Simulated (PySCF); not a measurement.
# C6H11O2P: magnetic properties

Wanted: magnetic properties for C6H11O2P (`CC(=O)CP1(=O)CCC1`).

Computed with PySCF 2.14.0 and routines of our own; the level stands in each step. Atoms count from 0.

### Step 1. The system as given

20 atoms, charge 0, multiplicity 1; geometry from: GFN2-xTB.

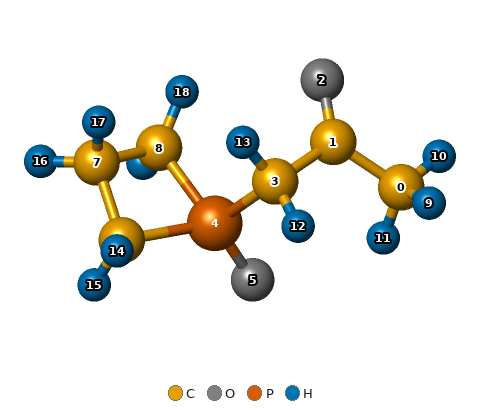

The starting geometry (carbon amber, oxygen grey, phosphorus orange, hydrogen blue).

### Step 2. Magnetic properties: GIAO B97-2/pcSseg-1

Job settings and geometry (Å):

```
{"job": {"kind": "mag", "xc": "B97-2", "basis": "pcSseg-1", "isotopologues": 0}, "charge": 0, "multiplicity": 1}
C      2.987974     0.239546    -0.605881
C      1.805530     0.747076     0.158810
O      1.530899     1.915419     0.283267
C      0.899035    -0.327677     0.702230
P     -0.339664    -0.524646    -0.659249
O      0.241178    -1.031296    -1.906802
C     -1.884094    -1.249446     0.067958
C     -2.423988     0.174625     0.311416
C     -1.459107     0.942846    -0.616017
H      3.618028    -0.376824     0.032028
H      3.565958     1.067016    -1.008139
H      2.616848    -0.383216    -1.420021
H      1.405294    -1.281786     0.844534
H      0.392972    -0.000969     1.608268
H     -1.818004    -1.891253     0.942941
H     -2.433741    -1.772071    -0.714850
H     -3.475154     0.298843     0.056539
H     -2.286148     0.472512     1.349673
H     -1.069862     1.881701    -0.231510
H     -1.879103     1.110277    -1.607927
```

With the program's defaults for keys left out, this is: GIAO B97-2/pcSseg-1 magnetisability, rotational g tensor and spin-rotation constants, non-relativistic, gas phase.

The run is started by

```console
> OMP_NUM_THREADS=1 python excited_run.py task.json out
```

This one command runs all jobs of the session in turn.

Output:

```text
coarse grid: 17136 points
cycle   1  E = -726.5385696732  dE =  1.487e+00  |g| = 1.206e+00  |ddm| = 4.111e+00
cycle   2  E = -725.4372632292  dE =  1.101e+00  |g| = 2.605e+00  |ddm| = 4.176e+00
cycle   3  E = -726.8057745418  dE = -1.369e+00  |g| = 2.850e-01  |ddm| = 3.412e+00
cycle   4  E = -726.8236413909  dE = -1.787e-02  |g| = 1.140e-01  |ddm| = 3.474e-01
cycle   5  E = -726.8261008090  dE = -2.459e-03  |g| = 5.038e-02  |ddm| = 1.102e-01
cycle   6  E = -726.8265850109  dE = -4.842e-04  |g| = 1.088e-02  |ddm| = 4.962e-02
cycle   7  E = -726.8266060173  dE = -2.101e-05  |g| = 3.361e-03  |ddm| = 1.117e-02
cycle   8  E = -726.8266086089  dE = -2.592e-06  |g| = 5.686e-04  |ddm| = 4.000e-03
final grid: 160688 points
cycle   9  E = -726.8976942001  dE = -7.851e-05  |g| = 7.276e-03  |ddm| = 3.655e-02
cycle  10  E = -726.8976677716  dE =  2.643e-05  |g| = 1.385e-02  |ddm| = 1.736e-02
cycle  11  E = -726.8977029847  dE = -3.521e-05  |g| = 1.053e-03  |ddm| = 1.248e-02
cycle  12  E = -726.8977031941  dE = -2.094e-07  |g| = 3.681e-04  |ddm| = 1.143e-03
cycle  13  E = -726.8977032221  dE = -2.796e-08  |g| = 1.313e-04  |ddm| = 3.972e-04
cycle  14  E = -726.8977032248  dE = -2.685e-09  |g| = 5.573e-05  |ddm| = 1.554e-04
cycle  15  E = -726.8977032254  dE = -5.896e-10  |g| = 6.083e-06  |ddm| = 5.375e-05
converged SCF energy = -726.8977032254

Magnetisability tensor (1e-30 J/T^2)
    -1405.71      -20.23       47.93
      -20.23    -1260.68       24.05
       47.93       24.05    -1428.55
isotropic -1364.98   principal values   -1471.09  -1367.87  -1255.99
isotropic susceptibility -82.201 1e-6 cm^3/mol

Inertial axes            a          b          c
rot. const./GHz      2.4837     1.0447     0.8950
chi total           -84.561    -78.561    -83.481
chi diamagnetic    -612.559  -1296.531  -1472.996
chi paramagnetic    527.999   1217.970   1389.515
quadrupole/D A        8.964    -13.130      4.166
g nuclear            0.5799     0.5860     0.5719
g electronic        -0.6161    -0.5978    -0.5843
g total             -0.0362    -0.0118    -0.0123

Spin-rotation constants (kHz, H = +C I.J)
atom  isotope        aa         bb         cc
  4    31P        4.604      1.425      1.510
  9     1H       -0.196     -0.107     -0.006
 10     1H       -0.068     -0.111     -0.049
 11     1H       -0.177      0.003     -0.088
 12     1H       -0.254     -0.043     -0.030
 13     1H       -0.220     -0.023     -0.074
 14     1H       -0.260     -0.132      0.040
 15     1H       -0.078     -0.056     -0.086
 16     1H        0.026     -0.112     -0.084
 17     1H       -0.263     -0.036     -0.054
 18     1H       -0.151     -0.003     -0.094
 19     1H       -0.247     -0.110      0.020
  0    13C*       0.366      0.185      0.162
  1    13C*       1.156      0.469      0.318
  2    17O*      -1.191     -0.936     -0.339
  3    13C*       0.443      0.214      0.169
  5    17O*      -0.421     -0.231     -0.145
  6    13C*       0.423      0.172      0.180
  7    13C*       0.333      0.143      0.106
* in the singly substituted isotopologue
```

It took 64 s on 1 thread of Arm Neoverse V1, shared host; peak memory 0.98 GiB.

From this job:

```tsv
quantity	value
magnetisability	-1365·10⁻³⁰ J/T²
molar susceptibility	-82.2·10⁻⁶ cm³/mol
rotational g (a, b, c)	-0.0362, -0.0118, -0.0123
```

The fields below are evaluated on a grid from the run's orbitals.

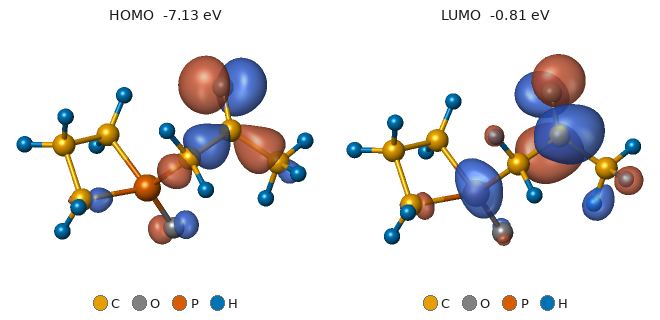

B97-2/pcSseg-1 orbitals near the gap, drawn at the value that encloses 70 % of each; the two colours are the two signs.

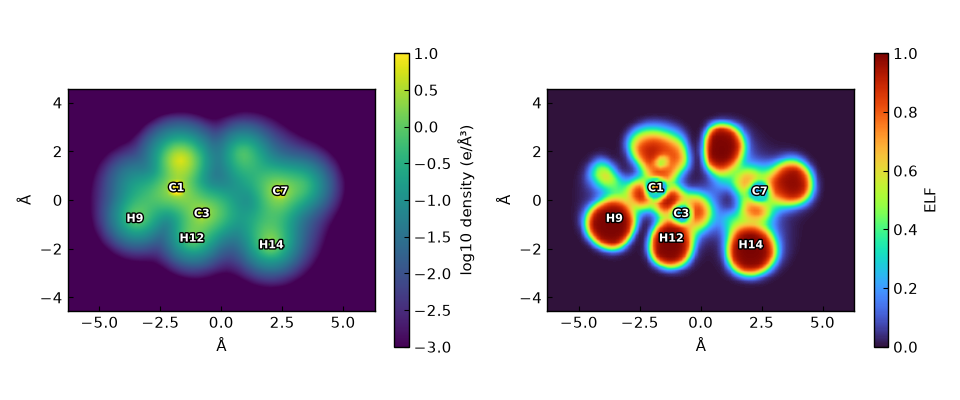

Density (left) and ELF (right) in a plane through or near 6 of the atoms.

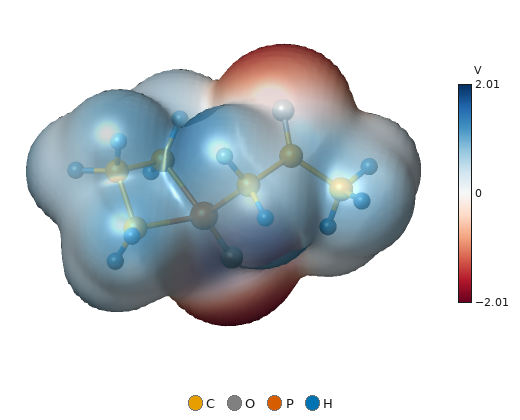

The potential that a unit positive charge feels on the 0.002 e/bohr³ surface, from -2.01 V near O5 to 1.26 V near H13.

### Step 3. Magnetic properties: GIAO PBE/pcSseg-1

Settings changed since step 2:

```diff
@@ -1,2 +1,2 @@
-{"job": {"kind": "mag", "xc": "B97-2", "basis": "pcSseg-1", "isotopologues": 0}, "charge": 0, "multiplicity": 1}
+{"job": {"kind": "mag", "xc": "PBE", "basis": "pcSseg-1"}, "charge": 0, "multiplicity": 1}
 C      2.987974     0.239546    -0.605881
```

Method: GIAO PBE/pcSseg-1 magnetisability, rotational g tensor and spin-rotation constants, non-relativistic, gas phase.

Output:

```text
coarse grid: 17136 points
cycle   1  E = -725.9232518117  dE =  1.321e+00  |g| = 1.352e+00  |ddm| = 4.184e+00
cycle   2  E = -723.4597636320  dE =  2.463e+00  |g| = 3.547e+00  |ddm| = 6.853e+00
cycle   3  E = -726.1774246591  dE = -2.718e+00  |g| = 6.526e-01  |ddm| = 6.280e+00
cycle   4  E = -726.2755981363  dE = -9.817e-02  |g| = 2.157e-01  |ddm| = 8.000e-01
cycle   5  E = -726.2822749899  dE = -6.677e-03  |g| = 1.363e-01  |ddm| = 2.411e-01
cycle   6  E = -726.2858200845  dE = -3.545e-03  |g| = 3.957e-02  |ddm| = 1.438e-01
cycle   7  E = -726.2860992188  dE = -2.791e-04  |g| = 1.296e-02  |ddm| = 4.339e-02
cycle   8  E = -726.2861398021  dE = -4.058e-05  |g| = 2.936e-03  |ddm| = 1.686e-02
cycle   9  E = -726.2861415693  dE = -1.767e-06  |g| = 8.782e-04  |ddm| = 3.413e-03
final grid: 160688 points
cycle  10  E = -726.3899209547  dE =  2.740e-05  |g| = 2.688e-02  |ddm| = 5.019e-02
cycle  11  E = -726.3890103464  dE =  9.106e-04  |g| = 7.247e-02  |ddm| = 8.185e-02
cycle  12  E = -726.3900562990  dE = -1.046e-03  |g| = 8.152e-03  |ddm| = 6.663e-02
cycle  13  E = -726.3900703155  dE = -1.402e-05  |g| = 1.116e-03  |ddm| = 7.259e-03
cycle  14  E = -726.3900705041  dE = -1.886e-07  |g| = 7.706e-04  |ddm| = 1.787e-03
cycle  15  E = -726.3900706198  dE = -1.156e-07  |g| = 1.784e-04  |ddm| = 7.516e-04
cycle  16  E = -726.3900706262  dE = -6.457e-09  |g| = 3.246e-05  |ddm| = 2.083e-04
cycle  17  E = -726.3900706265  dE = -2.501e-10  |g| = 9.303e-06  |ddm| = 4.726e-05
converged SCF energy = -726.3900706265

Magnetisability tensor (1e-30 J/T^2)
    -1388.95      -21.94       49.95
      -21.94    -1242.49       28.20
       49.95       28.20    -1411.87
isotropic -1347.77   principal values   -1457.60  -1349.16  -1236.56
isotropic susceptibility -81.165 1e-6 cm^3/mol

Inertial axes            a          b          c
rot. const./GHz      2.4837     1.0447     0.8950
chi total           -83.592    -77.269    -82.633
chi diamagnetic    -612.906  -1297.605  -1473.451
chi paramagnetic    529.314   1220.336   1390.818
quadrupole/D A        8.491    -12.368      3.876
g nuclear            0.5799     0.5860     0.5719
g electronic        -0.6176    -0.5990    -0.5848
g total             -0.0378    -0.0130    -0.0129

Spin-rotation constants (kHz, H = +C I.J)
atom  isotope        aa         bb         cc
  4    31P        4.742      1.446      1.548
  9     1H       -0.195     -0.108     -0.004
 10     1H       -0.069     -0.111     -0.050
 11     1H       -0.176      0.003     -0.088
 12     1H       -0.255     -0.041     -0.028
 13     1H       -0.220     -0.020     -0.074
 14     1H       -0.261     -0.132      0.043
 15     1H       -0.076     -0.055     -0.086
 16     1H        0.029     -0.113     -0.084
 17     1H       -0.264     -0.036     -0.054
 18     1H       -0.148     -0.002     -0.094
 19     1H       -0.249     -0.110      0.021
  0    13C*       0.379      0.194      0.169
  1    13C*       1.162      0.477      0.326
  2    17O*      -1.195     -0.951     -0.345
  3    13C*       0.467      0.227      0.177
  5    17O*      -0.472     -0.254     -0.161
  6    13C*       0.442      0.182      0.190
  7    13C*       0.347      0.149      0.110
* in the singly substituted isotopologue
```

It took 71 s on 1 thread of Arm Neoverse V1, shared host; peak memory 0.8 GiB.

From this job:

```tsv
quantity	value
magnetisability	-1348·10⁻³⁰ J/T²
molar susceptibility	-81.2·10⁻⁶ cm³/mol
rotational g (a, b, c)	-0.0378, -0.0130, -0.0129
```

### Step 4. Magnetic properties (C6H11O2P (+2)): GIAO BP86/6-31G

Settings changed since step 3:

```diff
@@ -1,2 +1,2 @@
-{"job": {"kind": "mag", "xc": "PBE", "basis": "pcSseg-1"}, "charge": 0, "multiplicity": 1}
+{"job": {"kind": "mag", "xc": "BP86", "basis": "6-31G", "scf": {"diis": false, "max_cycle": 98}}, "charge": 2, "multiplicity": 1}
 C      2.987974     0.239546    -0.605881
```

Level: GIAO BP86/6-31G magnetisability, rotational g tensor and spin-rotation constants, non-relativistic, gas phase.

Output:

```text
final grid: 160688 points
cycle   1  E = -725.6136546448  dE =  2.428e+00  |g| = 1.225e+00  |ddm| = 4.437e+00
cycle   2  E = -717.8081158321  dE =  7.806e+00  |g| = 4.206e+00  |ddm| = 6.986e+00
cycle   3  E = -655.7775686248  dE =  6.203e+01  |g| = 8.564e+00  |ddm| = 3.107e+01
cycle   4  E = -553.0289578610  dE =  1.027e+02  |g| = 7.664e+00  |ddm| = 1.156e+02
cycle   5  E = -536.0148939266  dE =  1.701e+01  |g| = 9.036e+00  |ddm| = 1.225e+02
cycle   6  E = -335.0852080606  dE =  2.009e+02  |g| = 9.727e+00  |ddm| = 2.049e+02
cycle   7  E = -449.4447049381  dE = -1.144e+02  |g| = 7.745e+00  |ddm| = 2.126e+02
cycle   8  E = -280.3959233703  dE =  1.690e+02  |g| = 7.693e+00  |ddm| = 2.482e+02
cycle   9  E = -449.3901047076  dE = -1.690e+02  |g| = 7.626e+00  |ddm| = 2.508e+02
cycle  10  E = -280.0568844481  dE =  1.693e+02  |g| = 7.799e+00  |ddm| = 2.455e+02
[... 78 cycles left out ...]
cycle  89  E = -449.4235485945  dE = -1.694e+02  |g| = 7.631e+00  |ddm| = 2.450e+02
cycle  90  E = -280.0196472920  dE =  1.694e+02  |g| = 7.774e+00  |ddm| = 2.450e+02
cycle  91  E = -449.4235485945  dE = -1.694e+02  |g| = 7.631e+00  |ddm| = 2.450e+02
cycle  92  E = -280.0196472920  dE =  1.694e+02  |g| = 7.774e+00  |ddm| = 2.450e+02
cycle  93  E = -449.4235485945  dE = -1.694e+02  |g| = 7.631e+00  |ddm| = 2.450e+02
cycle  94  E = -280.0196472920  dE =  1.694e+02  |g| = 7.774e+00  |ddm| = 2.450e+02
cycle  95  E = -449.4235485945  dE = -1.694e+02  |g| = 7.631e+00  |ddm| = 2.450e+02
cycle  96  E = -280.0196472920  dE =  1.694e+02  |g| = 7.774e+00  |ddm| = 2.450e+02
cycle  97  E = -449.4235485945  dE = -1.694e+02  |g| = 7.631e+00  |ddm| = 2.450e+02
cycle  98  E = -280.0196472921  dE =  1.694e+02  |g| = 7.774e+00  |ddm| = 2.450e+02
SCF not converged, last energy = -280.0196472921
```

Wall time 2.5 min (1 thread of Arm Neoverse V1, shared host); peak memory 0.5 GiB.

**What went wrong.** The SCF swings between two densities 169.40 Eh apart: plain iteration without DIIS overshoots. Cure: turn DIIS on. Numbers printed on the way are no properties of the molecule.

### Step 5. The levels compared

```tsv
level	ξ (10⁻³⁰ J/T²)	g(a)	g(b)	gap (eV)	functions	time
GIAO B97-2/pcSseg-1	-1365	-0.0362	-0.0118	6.32	215	64 s
GIAO PBE/pcSseg-1	-1348	-0.0378	-0.0130	4.00	215	71 s
```

### Step 6. Results

```
                                            quantity                               value
       magnetisability (step 2, GIAO B97-2/pcSseg-1)                    -1365·10⁻³⁰ J/T²
  molar susceptibility (step 2, GIAO B97-2/pcSseg-1)                  -82.2·10⁻⁶ cm³/mol
rotational g (a, b, c) (step 2, GIAO B97-2/pcSseg-1)           -0.0362, -0.0118, -0.0123
                                   surface potential  -2.01 V near O5 to 1.26 V near H13
                     magnetisability over the levels           -1365 to -1348·10⁻³⁰ J/T²
                                                runs  1 failed, 0 ended on unsound input
```

What this shows: At B97-2/pcSseg-1, counted by nearest atom on the grid, the HOMO lies on O2 55 %, C3 11 %, the LUMO on C1 41 %, O2 28 %. The magnetisability spreads by 1.3 % over 2 levels of like cost. Vibrational averaging and real surroundings are missing from these values.
